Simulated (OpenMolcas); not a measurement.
# Excited-state calculation of SiH$_{4}$O (charge +1) (part 1 of 3)

System: SiH$_{4}$O, charge +1, multiplicity 2.
Method: NEVPT2/aug-cc-pVDZ (OpenMolcas 26.06).

The geometry is that of the parent species in another charge or spin state. The geometry comes from this level: PBE0-D4/def2-TZVP.

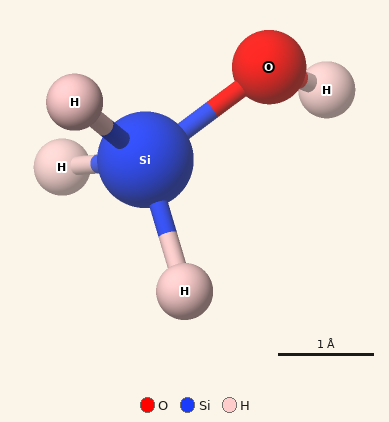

**Figure 1.** The input geometry (ball-and-stick view, seen at a tilt).

The input:
```
>>> EXPORT MOLCAS_PRINT=2

&GATEWAY
 Coord
 6
 angstrom
 O        0.636700      -1.030300       0.419000
 Si      -0.035700       0.346500      -0.187000
 H        0.069100      -1.629200       0.904700
 H       -1.128300       0.045700      -1.152800
 H        1.060500       1.064900      -0.875600
 H       -0.602300       1.202400       0.891700
 Basis=aug-cc-pVDZ
 Group=NoSym
 RICD

&SEWARD

&RASSCF
 FileOrb=$CurrDir/step2.RasOrb
 Spin=2
 Nactel=3 0 0
 Inactive=11
 Ras2=5
 CIRoot=5 5 1
 OrbListing=Nothing

&CASPT2
 SC-NEVPT2
 Multistate=all
```

Command:
```bash
export MOLCAS_MEM=1860
pymolcas step4.input > step4.log
```

Output:
```
--- Start Module: gateway ---

                                              &GATEWAY

                       available to each process: 1.9 GB of memory, 1 thread

++    Symmetry information:
      ---------------------

                    Character Table for C1

                             E
                    a        1  x, y, xy, Rz, z, xz, Ry, yz, Rx, I
--

++    Basis set information:
      ----------------------

      Basis set label: O.AUG-CC-PVDZ.........

      Electronic valence basis set:
      ------------------
      Associated Effective Charge   8.000000 au
      Associated Actual Charge      8.000000 au
      Nuclear Model: Point charge

      Shell  nPrim  nBasis  Cartesian Spherical Contaminant
         s      10       4        X
         p       5       3        X
         d       2       2                 X

      Basis set label: SI.AUG-CC-PVDZ.........

      Electronic valence basis set:
      ------------------
      Associated Effective Charge  14.000000 au
      Associated Actual Charge     14.000000 au
      Nuclear Model: Point charge

      Shell  nPrim  nBasis  Cartesian Spherical Contaminant
         s      13       5        X
         p       9       4        X
         d       2       2                 X

      Basis set label: H.AUG-CC-PVDZ.........

      Electronic valence basis set:
      ------------------
      Associated Effective Charge   1.000000 au
      Associated Actual Charge      1.000000 au
      Nuclear Model: Point charge

      Shell  nPrim  nBasis  Cartesian Spherical Contaminant
         s       5       3        X
         p       2       2        X
--

++    Molecular structure info:
      -------------------------

                    ************************************************
                    **** Cartesian Coordinates / bohr, angstrom ****
                    ************************************************

     Center  Label                x              y              z                     x              y              z
        1      O1               1.203189      -1.946985       0.791795              0.636700      -1.030300       0.419000
        2      SI2             -0.067463       0.654790      -0.353379             -0.035700       0.346500      -0.187000
        3      H3               0.130580      -3.078742       1.709635              0.069100      -1.629200       0.904700
        4      H4              -2.132178       0.086360      -2.178476             -1.128300       0.045700      -1.152800
        5      H5               2.004055       2.012369      -1.654644              1.060500       1.064900      -0.875600
        6      H6              -1.138182       2.272207       1.685069             -0.602300       1.202400       0.891700

                    ***************************************
                    *    InterNuclear Distances / bohr    *
                    ***************************************

               1 O1            2 SI2           3 H3            4 H4            5 H5            6 H6
    1 O1       0.000000
    2 SI2      3.113714        0.000000
    3 H3       1.809363        4.270188        0.000000
    4 H4       4.907308        2.813741        5.500487        0.000000
    5 H5       4.722599        2.797767        6.383392        4.592639        0.000000
    6 H6       4.907294        2.813849        5.499365        4.548948        4.592913        0.000000

                    *******************************************
                    *    InterNuclear Distances / angstrom    *
                    *******************************************

               1 O1            2 SI2           3 H3            4 H4            5 H5            6 H6
    1 O1       0.000000
    2 SI2      1.647706        0.000000
    3 H3       0.957473        2.259686        0.000000
    4 H4       2.596836        1.488968        2.910732        0.000000
    5 H5       2.499092        1.480514        3.377946        2.430320        0.000000
    6 H6       2.596828        1.489025        2.910138        2.407200        2.430465        0.000000

                    **************************************
                    *    Valence Bond Angles / degree    *
                    **************************************
                          Atom centers                 Phi
                      4 H4       2 SI2      5 H5       109.86
                      4 H4       2 SI2      6 H6       107.87
                      5 H5       2 SI2      6 H6       109.86
--

            Nuclear Potential Energy             64.75489176 au

--- Stop Module: gateway /rc=_RC_ALL_IS_WELL_ ---

--- Start Module: seward ---

                                              &SEWARD

                       available to each process: 1.9 GB of memory, 1 thread

               SEWARD will generate:
                  Multipole Moment integrals up to order  2
                  Kinetic Energy integrals
                  Nuclear Attraction integrals (point charge)
                  One-Electron Hamiltonian integrals
                  Velocity integrals
                  Orbital angular momentum around (  0.3377  -0.2400   0.0487 )
                  Velocity quadrupole around (  0.3377  -0.2400   0.0487 )
                  RI decomposed two-electron repulsion integrals stored Cholesky style
                   - acCD auxiliary basis
                   - CD Threshold:   1.00E-04

                   Integrals are discarded if absolute value <: 1.00E-14
                   Integral cutoff threshold is set to       <: 1.00E-16

            Nuclear Potential Energy             64.75489176 au

      Basis set specifications :
      Symmetry species         a
      Basis functions           86

--- Stop Module: seward /rc=_RC_ALL_IS_WELL_ ---

--- Start Module: rasscf ---

                                              &RASSCF

                       available to each process: 1.9 GB of memory, 1 thread

      Header of the ONEINT file:
      --------------------------

      OrdInt status: non-squared

      Cartesian coordinates in angstrom:
      -----------------------------------------------------
      No.  Label        X            Y            Z
      -----------------------------------------------------
       1   O1         0.63670000  -1.03030000   0.41900000
       2   SI2       -0.03570000   0.34650000  -0.18700000
       3   H3         0.06910000  -1.62920000   0.90470000
       4   H4        -1.12830000   0.04570000  -1.15280000
       5   H5         1.06050000   1.06490000  -0.87560000
       6   H6        -0.60230000   1.20240000   0.89170000
      -----------------------------------------------------
      Nuclear repulsion energy =   64.75489176

++    Wave function specifications:
      -----------------------------

      Number of closed shell electrons          22
      Number of electrons in active shells       3
      Max number of holes in RAS1 space          0
      Max nr of electrons in RAS3 space          0
      Number of inactive orbitals               11
      Number of active orbitals                  5
      Number of secondary orbitals              70
      Spin quantum number                      0.5
      State symmetry                             1
--

++    Orbital specifications:
      -----------------------

      Symmetry species                           1
                                                 a
      Frozen orbitals                            0
      Inactive orbitals                         11
      Active orbitals                            5
      RAS1 orbitals                              0
      RAS2 orbitals                              5
      RAS3 orbitals                              0
      Secondary orbitals                        70
      Deleted orbitals                           0
      Number of basis functions                 86
--

++    CI expansion specifications:
      ----------------------------

      Number of CSFs                            40
      Number of determinants                    50
      Number of root(s) required                 5
      Root chosen for geometry opt.              5
      CI roots used                              1     2     3     4     5
      weights                                0.200 0.200 0.200 0.200 0.200
      highest root included in the CI            5
      max. size of the explicit Hamiltonian     40
--

++    Optimization specifications:
      ----------------------------

      RASSCF algorithm: LK RI/DF
      Maximum number of macro iterations       200
      Maximum number of SX iterations          100
      Threshold for RASSCF energy            1.000E-08
      Threshold for max MO rotation          1.000E-01
      Threshold for max BLB element          1.000E-04
      Level shift parameter                  5.000E-01
      Make Quasi-Newton update
--

      The MO-coefficients are taken from the file:
      step2.RasOrb
      Title: RASSCF average (pseudo-natural) orbitals

      Total molecular charge    1.00

      ************************************************************************************************************************
      *                                            Wave function control section                                             *
      ************************************************************************************************************************

                                         RASSCF iterations: Energy and convergence statistics
                                         ----------------------------------------------------

          iter iter root      energy       change     param      element    value   shift minimum  type update hh:mm:ss
 Nr of preliminary CI iterations:   1
        1   1   30    0  -365.48565753    0.00E+00   1.82E-01*  14  22 1  3.32E-02*  0.30   0.00    SX    NO    0:00:00
        2   1   17    0  -365.50899943   -2.33E-02*  8.45E-02   14  22 1  1.79E-02*  0.30   0.00    SX    NO    0:00:00
        3   1   22    0  -365.51441980   -5.42E-03* -5.45E-02   14  22 1  1.13E-02*  0.29   0.00    SX    NO    0:00:00
        4   1   22    0  -365.51687581   -2.46E-03* -3.59E-02   11  13 1  8.75E-03*  0.29   0.00    SX    NO    0:00:00
        5   1   22    0  -365.51808925   -1.21E-03* -4.56E-02   11  13 1  6.60E-03*  0.29   2.50    LS   YES    0:00:00
        6   1   22    0  -365.51900346   -9.14E-04* -3.28E-02   10  67 1  5.20E-03*  0.29   1.81    LS   YES    0:00:00
        7   1   23    0  -365.51922441   -2.21E-04*  1.12E-02   10  67 1  7.43E-03*  0.29   1.11    QN   YES    0:00:00
        8   1   22    0  -365.51945458   -2.30E-04*  1.32E-02   11  13 1  4.72E-03*  0.29   1.12    QN   YES    0:00:00
        9   1   21    0  -365.51959944   -1.45E-04*  1.84E-02   11  13 1  3.69E-03*  0.29   2.50    LS   YES    0:00:00
       10   1   22    0  -365.51970802   -1.09E-04*  1.45E-02   11  13 1  2.22E-03*  0.29   1.54    QN   YES    0:00:00
       11   1   23    0  -365.51980237   -9.43E-05*  1.87E-02   11  13 1  9.13E-04*  0.29   2.41    LS   YES    0:00:00
       12   1   25    0  -365.51984282   -4.04E-05*  8.64E-03    7  80 1  1.24E-03*  0.29   0.95    QN   YES    0:00:00
       13   1   24    0  -365.51991802   -7.52E-05* -4.88E-02   14  25 1 -9.37E-04*  0.29   2.50    QN   YES    0:00:00
       14   1   24    0  -365.52017289   -2.55E-04* -6.88E-02   14  39 1  1.18E-03*  0.29   1.73    QN   YES    0:00:00
       15   1   23    0  -365.52038337   -2.10E-04* -4.83E-02    9  15 1 -2.51E-03*  0.29   1.22    QN   YES    0:00:00
       16   1   23    0  -365.52060958   -2.26E-04*  1.20E-01*   9  15 1 -2.98E-03*  0.29   2.50    QN   YES    0:00:00
       17   1   24    0  -365.52125698   -6.47E-04* -1.11E-01*  14  23 1  3.83E-03*  0.29   1.74    QN   YES    0:00:00
       18   1   24    0  -365.52188427   -6.27E-04* -8.50E-02   14  23 1  4.10E-03*  0.29   1.80    QN   YES    0:00:00
       19   1   24    0  -365.52260295   -7.19E-04*  6.28E-02   14  23 1  3.27E-03*  0.29   2.16    QN   YES    0:00:00
       20   1   21    0  -365.52325486   -6.52E-04*  4.13E-02   11  66 1 -1.89E-03*  0.29   1.81    LS   YES    0:00:00
       21   1   21    0  -365.52338994   -1.35E-04*  1.44E-02    9  15 1  2.26E-03*  0.29   1.10    QN   YES    0:00:00
       22   1   21    0  -365.52354245   -1.53E-04*  1.89E-02    9  15 1  1.66E-03*  0.29   2.50    LS   YES    0:00:00
       23   1   20    0  -365.52363410   -9.17E-05*  2.54E-02   14  23 1 -1.10E-03*  0.29   1.24    QN   YES    0:00:00
       24   1   19    0  -365.52371619   -8.21E-05*  2.43E-02   11  66 1  9.35E-04*  0.29   1.92    QN   YES    0:00:00
       25   1   19    0  -365.52378868   -7.25E-05*  2.29E-02    9  15 1 -8.87E-04*  0.29   1.37    QN   YES    0:00:00
       26   1   19    0  -365.52382605   -3.74E-05*  2.01E-02    9  15 1 -6.65E-04*  0.29   1.85    QN   YES    0:00:00
       27   1   19    0  -365.52386124   -3.52E-05*  9.16E-03   11  30 1 -4.11E-04*  0.29   1.49    QN   YES    0:00:00
       28   1   17    0  -365.52387619   -1.49E-05*  5.80E-03   10  15 1 -2.71E-04*  0.29   1.53    QN   YES    0:00:00
       29   1   17    0  -365.52388339   -7.20E-06*  5.05E-03   14  25 1 -2.26E-04*  0.29   1.70    QN   YES    0:00:00
       30   1   17    0  -365.52388849   -5.11E-06*  4.33E-03   14  25 1 -1.95E-04*  0.29   1.76    QN   YES    0:00:00
       31   1   16    0  -365.52389203   -3.54E-06*  3.46E-03   10  15 1  1.53E-04*  0.29   1.61    QN   YES    0:00:00
       32   1   15    0  -365.52389386   -1.83E-06*  2.27E-03   10  15 1  1.06E-04*  0.29   1.52    QN   YES    0:00:00
       33   1   15    0  -365.52389475   -8.91E-07*  2.54E-03   10  12 1 -5.70E-05   0.29   1.55    QN   YES    0:00:00
       34   1   15    0  -365.52389530   -5.45E-07*  3.08E-03   11  30 1 -4.52E-05   0.29   1.68    QN   YES    0:00:00
       35   1   14    0  -365.52389572   -4.28E-07*  3.45E-03   10  15 1 -5.92E-05   0.29   1.77    QN   YES    0:00:00
       36   1   14    0  -365.52389607   -3.46E-07*  3.09E-03   10  15 1 -5.63E-05   0.29   1.72    QN   YES    0:00:00
       37   1   14    0  -365.52389631   -2.41E-07*  2.19E-03   10  12 1  3.89E-05   0.29   1.64    QN   YES    0:00:00
       38   1   14    0  -365.52389646   -1.47E-07*  1.40E-03   14  25 1 -2.90E-05   0.29   1.63    QN   YES    0:00:00
       39   1   13    0  -365.52389655   -9.16E-08* -1.02E-03   14  25 1 -2.39E-05   0.29   1.70    QN   YES    0:00:00
       40   1   13    0  -365.52389662   -6.89E-08* -9.36E-04    8  16 1  1.73E-05   0.29   1.80    QN   YES    0:00:00
       41   1   13    0  -365.52389668   -6.12E-08*  8.74E-04   10  12 1 -2.22E-05   0.29   1.78    QN   YES    0:00:00
       42   1   13    0  -365.52389673   -5.29E-08*  6.61E-04   10  16 1 -2.45E-05   0.29   1.70    QN   YES    0:00:00
       43   1   12    0  -365.52389677   -3.76E-08*  3.64E-04   10  16 1 -1.78E-05   0.29   1.60    QN   YES    0:00:00
       44   1   11    0  -365.52389679   -2.04E-08*  2.07E-04   10  15 1 -8.18E-06   0.29   1.55    QN   YES    0:00:00
       45   1   11    0  -365.52389680   -9.71E-09  -1.89E-04   14  23 1 -5.02E-06   0.29   1.59    QN   YES    0:00:00
      Convergence after 45 iterations
       46   1   11    0  -365.52389681   -5.46E-09  -1.89E-04   10  16 1  6.90E-06   0.29   1.59    QN   YES    0:00:00

      ************************************************************************************************************************
                                                      Wave function printout:
                       occupation of active orbitals, and spin coupling of open shells (u,d: Spin up or down)
      ************************************************************************************************************************

      Note: transformation to natural orbitals
      has been made, which may change the order of the CSFs.

      printout of CI-coefficients larger than  0.05 for root  1
      energy=    -365.748552
      conf/sym  11111     Coeff  Weight
             1  2u000  -0.98647 0.97313
            12  ud00u   0.07831 0.00613
            22  uu00d  -0.09036 0.00817
            34  0u002  -0.08042 0.00647
```

A run of the OpenMolcas calculation behind this (6 atoms in its input) needed 18 s of wall time on one thread of AMD EPYC 7R43 (Zen 3). The host was shared with other jobs, which can slow a run.
